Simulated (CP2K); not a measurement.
# GFN1-xTB run of C2H5FOSi (SMILES C=C(F)O[SiH3])

What is the energy difference between two shapes of C2H5FOSi at GFN1-xTB? 

Program for the calculation: CP2K 2026.2.

2 further runs of the same task are left out: 2 set aside as unsound or not needed.

### 1 Starting point

C2H5FOSi: 10 atoms, total charge 0, spin state singlet. SMILES: `C=C(F)O[SiH3]`. The coordinates come from a GFN2-xTB relaxation. This is one conformer, not always the lowest.

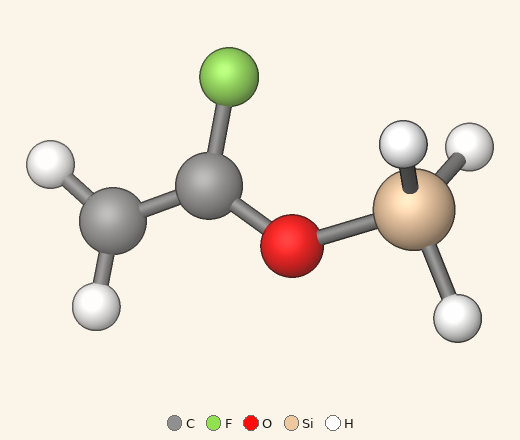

Viewed from a chosen angle; carbon grey, fluorine green, oxygen red, silicon light orange, hydrogen white.

### 2 Energy and gradient at GFN1-xTB

File run.inp:

```
&GLOBAL
 PROJECT run
 RUN_TYPE ENERGY_FORCE
 PRINT_LEVEL MEDIUM
&END

&FORCE_EVAL
 METHOD QUICKSTEP
 &DFT
  ! Quickstep
  &QS
   METHOD XTB
   EPS_DEFAULT 1.0E-10
   &XTB
    GFN_TYPE 1
    CHECK_ATOMIC_CHARGES F
   &END
  &END
  &POISSON
   PERIODIC NONE
   POISSON_SOLVER ANALYTIC
  &END
  ! SCF settings
  &SCF
   SCF_GUESS ATOMIC
   EPS_SCF 1.0E-07
   MAX_SCF 80
   ADDED_MOS 8
   &DIAGONALIZATION
    ALGORITHM STANDARD
   &END
   &MIXING
    METHOD BROYDEN_MIXING
    ALPHA 0.4
    NBUFFER 8
   &END
   &SMEAR ON
    METHOD FERMI_DIRAC
    ELECTRONIC_TEMPERATURE [K] 300
   &END
  &END
  &PRINT
   &MOMENTS
    PERIODIC F
    REFERENCE COM
    MAX_MOMENT 1
   &END
   &MO ON
    ENERGIES T
    OCCUPATION_NUMBERS T
    NDIGITS 6
    &EACH
     QS_SCF 0
    &END
    ADD_LAST NUMERIC
   &END
   &HIRSHFELD OFF
   &END
  &END
 &END
 ! atoms, cell and kinds
 &SUBSYS
  &CELL
   ABC 12.1 11.1 12.6
   PERIODIC NONE
  &END
  &COORD
   C      4.972785     6.502685     7.727090
   C      6.015035     6.116285     7.014550
   F      7.267605     6.475225     7.399660
   O      5.992665     5.388665     5.920240
   Si     7.233705     4.853625     4.974210
   H      5.104985     7.098185     8.608480
   H      3.981575     6.223855     7.430710
   H      6.432525     4.143455     3.991520
   H      8.118425     4.001815     5.765300
   H      7.971455     5.997165     4.443170
  &END
 &END
 &PRINT
  &FORCES ON
  &END
 &END
&END
```

Started as:

```
$ OMP_NUM_THREADS=1 cp2k.psmp -i run.inp -o run.out
```

What it wrote, cut to the lines that bear on the results:

```text
CP2K| version string:                                       CP2K version 2026.2
[...]
 GLOBAL| Method name                                                        CP2K
[...]
 GLOBAL| Run type                                                   ENERGY_FORCE
[...]
                             - Atoms:                                         10
[...]
                             - Spherical basis functions:                     35
[...]
 Number of electrons:                                                         30
[...]
     1 NoMix/Diag. 0.40E+00    0.0     0.82540225       -18.5045273648 -1.85E+01
[...]
    47 Broy./Diag. 0.40E+00    0.0     0.00000009       -18.6888566161  1.12E-07
  *** SCF run converged in    47 steps ***
[...]
  Fermi energy:                                                -0.27130491824538
[...]
 TB_DIPOLE| Moment [Debye]         -0.44578977      -0.35165453      -0.46289567
 TB_DIPOLE| Derivative [a.u.]       0.00000000       0.00000000       0.00000000
[...]
 ENERGY| Total FORCE_EVAL ( QS ) energy [hartree]            -18.688856616295471
 FORCES| Atomic forces [hartree/bohr]
 FORCES|   Atom     x               y               z               |f|
 FORCES|      1  5.91227900E-03 -2.26203819E-04 -1.07040456E-03   6.01265142E-03
 FORCES|      2 -6.27569827E-03  1.25923961E-02  1.96222801E-02   2.41451176E-02
 FORCES|      3 -8.67201942E-03 -4.95431404E-03 -6.36251342E-03   1.18419055E-02
 FORCES|      4  1.46736918E-02 -2.99461635E-03 -6.15382661E-03   1.61911872E-02
 FORCES|      5 -1.94743215E-03 -3.35619398E-03 -4.85707778E-03   6.21673022E-03
 FORCES|      6 -3.76159474E-04  2.02780684E-03  3.10575550E-03   3.72816493E-03
 FORCES|      7 -3.54835366E-03 -8.58443811E-04 -8.69801445E-04   3.75290474E-03
 FORCES|      8  5.63863129E-03  1.64856976E-04 -3.82427728E-04   5.65398900E-03
 FORCES|      9 -2.94285652E-03  2.07337852E-03 -3.68255414E-03   5.14980660E-03
 FORCES|     10 -2.46208266E-03 -4.46866646E-03  6.50570122E-04   5.14335226E-03
 FORCES| Sum     2.03396328E-16 -2.52402266E-16 -1.53414607E-16
 FORCES| Total atomic force                                       3.58626563E-16
[...]
```

It took 0.3 s on 1 thread of Arm Neoverse V2, shared host.

### 3 The distorted shape at the same level

File qs.inp:

```
&FORCE_EVAL
 METHOD Quickstep
 &DFT
  # Quickstep
  &QS
   METHOD XTB
   EPS_DEFAULT 1.0E-10
   &XTB
    GFN_TYPE 1
    CHECK_ATOMIC_CHARGES F
   &END
  &END
  &POISSON
   PERIODIC NONE
   POISSON_SOLVER ANALYTIC
  &END
  # SCF settings
  &SCF
   SCF_GUESS ATOMIC
   EPS_SCF 1.0E-07
   MAX_SCF 80
   ADDED_MOS 8
   &DIAGONALIZATION
    ALGORITHM STANDARD
   &END
   &MIXING
    METHOD BROYDEN_MIXING
    ALPHA 0.4
    NBUFFER 8
   &END
   &SMEAR ON
    METHOD FERMI_DIRAC
    ELECTRONIC_TEMPERATURE [K] 300
   &END
  &END
  &PRINT
   &MOMENTS
    PERIODIC F
    REFERENCE COM
    MAX_MOMENT 1
   &END
   &MO ON
    ENERGIES T
    OCCUPATION_NUMBERS T
    NDIGITS 6
    &EACH
     QS_SCF 0
    &END
    ADD_LAST NUMERIC
   &END
   &HIRSHFELD OFF
   &END
  &END
 &END
 # structure
 &SUBSYS
  # vacuum box
  &CELL
   ABC 12.1 11.1 12.6
   PERIODIC NONE
  &END
  &COORD
   C      5.053060     6.495539     7.802166
   C      6.004152     6.207778     6.988140
   F      7.304137     6.454427     7.418706
   O      6.073106     5.340853     5.947959
   Si     7.280254     4.890113     5.028570
   H      5.152078     7.076388     8.622420
   H      3.985618     6.221396     7.605226
   H      6.441194     4.089715     3.977580
   H      8.114382     4.023612     5.742179
   H      7.908580     6.005761     4.398968
  &END
 &END
 &PRINT
  &FORCES ON
  &END
 &END
&END
&GLOBAL
 PROJECT qs
 RUN_TYPE ENERGY_FORCE
 PRINT_LEVEL MEDIUM
&END
```

Started as:

```
$ OMP_NUM_THREADS=1 cp2k.psmp -i qs.inp > qs.out 2>&1
```

What it wrote, cut to the lines that bear on the results:

```text
CP2K| version string:                                       CP2K version 2026.2
[...]
 GLOBAL| Method name                                                        CP2K
[...]
 GLOBAL| Run type                                                   ENERGY_FORCE
[...]
                             - Atoms:                                         10
[...]
                             - Spherical basis functions:                     35
[...]
 Number of electrons:                                                         30
[...]
     1 NoMix/Diag. 0.40E+00    0.0     0.75529387       -18.4871977770 -1.85E+01
[...]
    61 Broy./Diag. 0.40E+00    0.0     0.00000009       -18.6699794889  2.62E-08
  *** SCF run converged in    61 steps ***
[...]
  Fermi energy:                                                -0.28283121159884
[...]
 TB_DIPOLE| Moment [Debye]         -0.89757270       0.37413301       0.12761358
 TB_DIPOLE| Derivative [a.u.]       0.00000000       0.00000000       0.00000000
[...]
 ENERGY| Total FORCE_EVAL ( QS ) energy [hartree]            -18.669979458094705
 FORCES| Atomic forces [hartree/bohr]
 FORCES|   Atom     x               y               z               |f|
 FORCES|      1 -7.04444661E-02 -2.24653520E-02 -2.63620779E-02   7.84988790E-02
 FORCES|      2  5.66008403E-02 -3.79154685E-02 -7.87239300E-03   6.85799712E-02
 FORCES|      3 -1.93185772E-02  5.48182045E-03 -1.22444448E-02   2.35198684E-02
 FORCES|      4 -2.96990265E-02  3.81979242E-02  3.42073900E-02   5.92558783E-02
 FORCES|      5 -1.05259918E-02 -2.82993035E-02 -5.37208180E-02   6.16244543E-02
 FORCES|      6  1.24979438E-02  3.30987204E-02  4.50266654E-02   5.72636402E-02
 FORCES|      7  2.21614594E-02  3.76513819E-03 -2.39165543E-03   2.26058966E-02
 FORCES|      8  1.92293201E-02  1.35435195E-02  1.69376148E-02   2.89840727E-02
 FORCES|      9  1.42657540E-02 -9.91198282E-03  8.22751599E-03   1.92211124E-02
 FORCES|     10  5.23274412E-03  4.50498402E-03 -1.80779699E-03   7.13755014E-03
 FORCES| Sum     1.43114687E-16 -1.30104261E-16  3.27429056E-17
 FORCES| Total atomic force                                       1.96165823E-16
[...]
```

Run time: 0.32 s. Hardware: 1 thread of Arm Neoverse V2, shared host.

### 4 Outcome

At GFN1-xTB:

| quantity | value |
| --- | --- |
| first shape: total energy | -18.68886 Eh |
| first shape: dipole moment (from atomic charges alone) | 0.73 D |
| first shape: HOMO energy | -11.86 eV |
| first shape: LUMO energy | -6.49 eV |
| first shape: HOMO–LUMO gap | 5.37 eV |
| first shape: dispersion energy | -7.49 kJ/mol |
| first shape: largest force on an atom | 1.242 eV/Å |
| distorted shape: total energy | -18.66998 Eh |
| distorted shape: dipole moment (from atomic charges alone) | 0.98 D |
| distorted shape: HOMO energy | -12.24 eV |
| distorted shape: LUMO energy | -6.80 eV |
| distorted shape: HOMO–LUMO gap | 5.44 eV |
| distorted shape: dispersion energy | -7.47 kJ/mol |
| distorted shape: largest force on an atom | 4.037 eV/Å |
| energy change with the atoms displaced | 0.514 eV |

What this shows: With the atoms displaced the energy rises by 0.51 eV (11.8 kcal/mol). The first shape isn't relaxed at this level, so the change isn't measured from a minimum. The largest force (first shape) is 1.24 eV/Å: the shape isn't a stationary point for this species at this level. The dipole (first shape) comes from point charges on the atoms alone, without atomic dipoles, so it is partial. The dipole (distorted shape) comes from point charges on the atoms alone, without atomic dipoles, so it is partial.
